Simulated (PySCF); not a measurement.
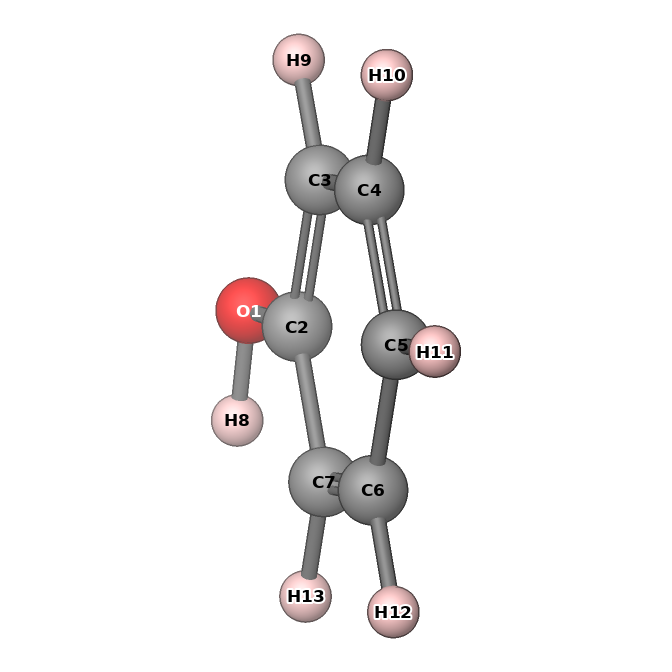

O1 lies behind C2. The molecule seen a little off the C2–O1 bond, C2 in front. Distant atoms are faded towards the background colour. Computed geometry: PBE0-D3(BJ)/def2-TZVP optimisation. No frequency run is at hand to confirm it as a minimum.

**What is the torsion angle C3–C2–O1–H8? The sign is positive where the front bond must turn clockwise to cover the back bond.**

180°, antiperiplanar (anti).

The PBE0-D3(BJ)/def2-TZVP geometry optimisation behind this (13 atoms in its input) needed 5.7 min of wall time on 2 threads of Intel Xeon at 2.5 GHz, with a peak memory of 1.4 GiB. The host was shared with other jobs, which can slow a run.
